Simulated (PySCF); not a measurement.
## Run report: C$_{5}$H$_{11}$BCl$_{2}$O, geometry relaxation

System: C$_{5}$H$_{11}$BCl$_{2}$O, SMILES CC[B-](Cl)(Cl)[O+]=C(C)C.
Method: PBE0-D3(BJ)/ma-def2-SVP geometry optimisation, gas phase (PySCF 2.14.0).

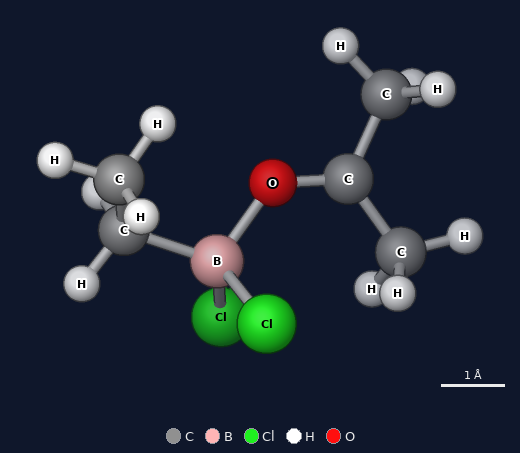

The input geometry (ball-and-stick view, seen at a tilt).

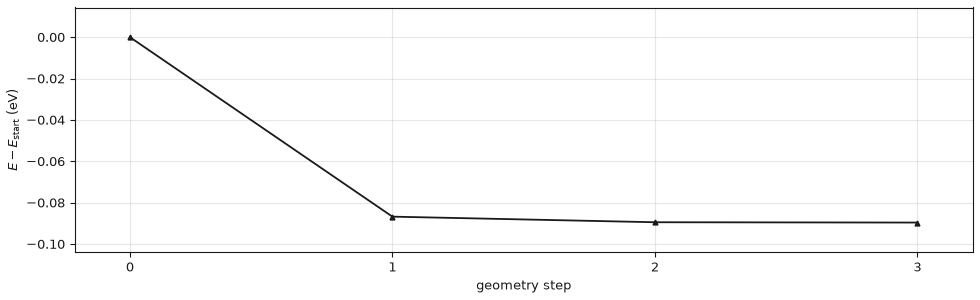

Progress of the relaxation, step by step (steps are counted from 0).

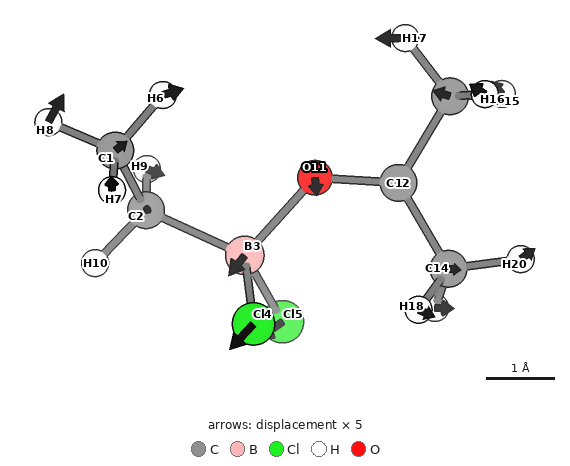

The starting structure with the displacements as black arrows, magnified 5 times (ball-and-stick view, seen at a tilt). The two geometries are laid on each other by the best rigid fit. The atom that moves furthest after the best rigid fit is Cl4 (0.11 Å). By element the largest moves are Cl 0.11 Å, H 0.10 Å, B 0.08 Å, O 0.06 Å, C 0.06 Å. Among the contacts that change: B3–O11 1.549 → 1.594 Å, C2–B3 1.615 → 1.586 Å, C13–H15 1.089 → 1.102 Å, B3–Cl4 1.850 → 1.862 Å. Among the angles that change: B3–O11–C12 128.9° → 132.3°, B3–C2–H10 110.1° → 107.1°. After 3 geometry steps the energy has fallen by 0.090 eV. Largest force component: 0.82 eV/Å at the start, 0.017 eV/Å at the end. (Atoms are counted from 1 in the order of the input.)

The input and output of the run follow.

The input:
```
{"job": {"xc": "PBE0", "basis": "ma-def2-SVP", "d3": "d3bj", "grid": 1, "kind": "geom"}, "charge": 0, "multiplicity": 1}
C     -1.192411     0.273021     0.023323
C      0.085038    -0.549108     0.213565
B      1.414886     0.191949    -0.325363
Cl     1.696845     1.853791     0.435956
Cl     2.925916    -0.872168    -0.165728
H     -1.354431     0.483257    -1.031686
H     -1.115967     1.220612     0.551362
H     -2.055884    -0.266110     0.406094
H     -0.031973    -1.504332    -0.305111
H      0.190931    -0.786627     1.274963
O      1.242511     0.445380    -1.844038
C      2.036491     0.971597    -2.642995
C      1.611315     1.081082    -4.065155
C      3.358018     1.483938    -2.265612
H      2.331321     0.565253    -4.699157
H      1.609054     2.129579    -4.360367
H      0.621620     0.656842    -4.210925
H      3.232322     2.210139    -1.456522
H      3.922833     0.667377    -1.804198
H      3.898365     1.913950    -3.101307
```

The first line tells a small driver script what to run in PySCF; the rest is the geometry in Å.

Launch command:
```bash
OMP_NUM_THREADS=1 python <driver script> task.json out
```

What the program printed:
```
step   0  E = -1216.61171201  max force = 0.015932
step   1  E = -1216.61490032  max force = 0.003418
step   2  E = -1216.61499972  max force = 0.000929
step   3  E = -1216.61500530  max force = 0.000334
optimisation converged
```

Trajectory as extended XYZ (Å, eV, eV/Å), 4 frames, from step=0 to step=3:
```
20
Properties=species:S:1:pos:R:3:forces:R:3 step=0 energy=-33105.69093
C    -1.1924    0.2730    0.0233    0.6341  -0.3719   0.1006
C     0.0850   -0.5491    0.2136    0.0725   0.8193  -0.4407
B     1.4149    0.1920   -0.3254   -0.4640  -0.5823   0.6524
Cl    1.6968    1.8538    0.4360   -0.0867   0.2656   0.2672
Cl    2.9259   -0.8722   -0.1657    0.1585  -0.2808   0.1412
H    -1.3544    0.4833   -1.0317   -0.1952   0.1433  -0.4455
H    -1.1160    1.2206    0.5514   -0.0520   0.4187   0.1921
H    -2.0559   -0.2661    0.4061   -0.4491  -0.1543   0.1028
H    -0.0320   -1.5043   -0.3051    0.1185  -0.3568  -0.1777
H     0.1909   -0.7866    1.2750    0.2617  -0.0713   0.2791
O     1.2425    0.4454   -1.8440   -0.0178   0.0895  -0.3241
C     2.0365    0.9716   -2.6430   -0.0573   0.0928  -0.5432
C     1.6113    1.0811   -4.0652   -0.2320  -0.2275   0.5451
C     3.3580    1.4839   -2.2656   -0.0413  -0.0270   0.0686
H     2.3313    0.5653   -4.6992    0.3343  -0.1588  -0.2303
H     1.6091    2.1296   -4.3604    0.0701   0.4215  -0.1073
H     0.6216    0.6568   -4.2109   -0.3244  -0.1401  -0.0457
H     3.2323    2.2101   -1.4565   -0.0231   0.1902   0.2093
H     3.9228    0.6674   -1.8042    0.1601  -0.2087   0.1205
H     3.8984    1.9140   -3.1013    0.1334   0.1386  -0.3643
20
Properties=species:S:1:pos:R:3:forces:R:3 step=1 energy=-33105.77769
C    -1.2047    0.3022   -0.0535   -0.0674   0.0593   0.0019
C     0.0539   -0.5231    0.1769   -0.0478  -0.1757   0.1161
B     1.4176    0.1696   -0.2317   -0.0577   0.0893  -0.1286
Cl    1.6893    1.8350    0.5555    0.0184  -0.0347  -0.0161
Cl    2.8956   -0.9340   -0.0410    0.0178  -0.0001  -0.0022
H    -1.3540    0.5294   -1.1228    0.0213  -0.0029   0.0302
H    -1.1527    1.2640    0.4817   -0.0153  -0.0249  -0.0152
H    -2.1081   -0.2252    0.2960    0.0344   0.0241  -0.0256
H    -0.0198   -1.4846   -0.3665    0.0410   0.0533   0.0283
H     0.1338   -0.7969    1.2447    0.0096   0.0182  -0.0481
O     1.2879    0.4575   -1.8047    0.0495  -0.0105   0.0948
C     2.0639    0.9671   -2.6272   -0.0263  -0.0127   0.0244
C     1.5928    1.0550   -4.0302    0.0471   0.0433  -0.1095
C     3.4034    1.4764   -2.2671   -0.0129   0.0055  -0.0334
H     2.3148    0.5388   -4.6856   -0.0267   0.0229   0.0146
H     1.5920    2.1139   -4.3409    0.0045  -0.0382   0.0020
H     0.5927    0.6237   -4.1487   -0.0033  -0.0046   0.0197
H     3.2903    2.2161   -1.4582   -0.0024   0.0237   0.0166
H     3.9784    0.6527   -1.8138    0.0161  -0.0275   0.0064
H     3.9281    1.9019   -3.1303    0.0001  -0.0078   0.0236
20
Properties=species:S:1:pos:R:3:forces:R:3 step=2 energy=-33105.78040
C    -1.2051    0.3033   -0.0378   -0.0103   0.0131   0.0019
C     0.0582   -0.5173    0.1954   -0.0160  -0.0229  -0.0148
B     1.4127    0.1789   -0.2458    0.0478  -0.0161   0.0132
Cl    1.7004    1.8410    0.5408    0.0003  -0.0019  -0.0118
Cl    2.8959   -0.9322   -0.0558   -0.0307   0.0292  -0.0118
H    -1.3463    0.5341   -1.1069    0.0064  -0.0009   0.0112
H    -1.1615    1.2628    0.5009   -0.0042  -0.0088  -0.0054
H    -2.1081   -0.2288    0.3020    0.0078   0.0041  -0.0083
H    -0.0117   -1.4857   -0.3326    0.0034   0.0080   0.0033
H     0.1548   -0.7712    1.2648    0.0072   0.0075  -0.0049
O     1.2837    0.4594   -1.8095   -0.0053   0.0039  -0.0037
C     2.0600    0.9645   -2.6363    0.0021  -0.0116   0.0320
C     1.5899    1.0511   -4.0412   -0.0021   0.0038  -0.0090
C     3.4014    1.4677   -2.2772    0.0037   0.0011   0.0035
H     2.3095    0.5324   -4.6956   -0.0066   0.0013   0.0053
H     1.5918    2.1085   -4.3539   -0.0004  -0.0088   0.0019
H     0.5882    0.6216   -4.1555    0.0062   0.0038   0.0017
H     3.2925    2.2094   -1.4680    0.0005  -0.0045  -0.0057
H     3.9717    0.6399   -1.8219   -0.0071   0.0036  -0.0038
H     3.9302    1.8892   -3.1394   -0.0027  -0.0038   0.0051
20
Properties=species:S:1:pos:R:3:forces:R:3 step=3 energy=-33105.78055
C    -1.2060    0.3108   -0.0433    0.0048  -0.0067   0.0052
C     0.0547   -0.5120    0.1966    0.0100   0.0172  -0.0111
B     1.4121    0.1819   -0.2426   -0.0170   0.0095   0.0059
Cl    1.7000    1.8470    0.5381   -0.0017  -0.0004   0.0005
Cl    2.8914   -0.9271   -0.0515    0.0117  -0.0097   0.0032
H    -1.3383    0.5448   -1.1123    0.0018   0.0019  -0.0026
H    -1.1661    1.2683    0.4984   -0.0004   0.0022   0.0016
H    -2.1117   -0.2215    0.2876   -0.0041  -0.0014  -0.0025
H    -0.0137   -1.4809   -0.3295   -0.0029  -0.0065  -0.0027
H     0.1489   -0.7625    1.2667   -0.0010  -0.0007   0.0064
O     1.2817    0.4612   -1.8061   -0.0019  -0.0038  -0.0078
C     2.0604    0.9609   -2.6334    0.0014   0.0024  -0.0042
C     1.5904    1.0473   -4.0388   -0.0037  -0.0026   0.0120
C     3.4039    1.4595   -2.2758    0.0020  -0.0022   0.0051
H     2.3077    0.5255   -4.6926    0.0016  -0.0041  -0.0019
H     1.5950    2.1039   -4.3527    0.0007   0.0034  -0.0012
H     0.5874    0.6207   -4.1515    0.0002   0.0015  -0.0014
H     3.2984    2.2021   -1.4672    0.0012  -0.0021  -0.0011
H     3.9712    0.6297   -1.8208   -0.0029   0.0031  -0.0012
H     3.9335    1.8782   -3.1385    0.0001  -0.0009  -0.0022
```

Results in brief:

- outcome: converged
- total energy: −1216.615005 hartree
- dipole moment: 7.21 D
- point group: C1
- hardware: 1 CPU thread, shared host
- wall time: 70 s
- peak memory: 1.1 GiB

Hardware used: one thread of AMD EPYC 9R14. The machine was shared with other jobs.
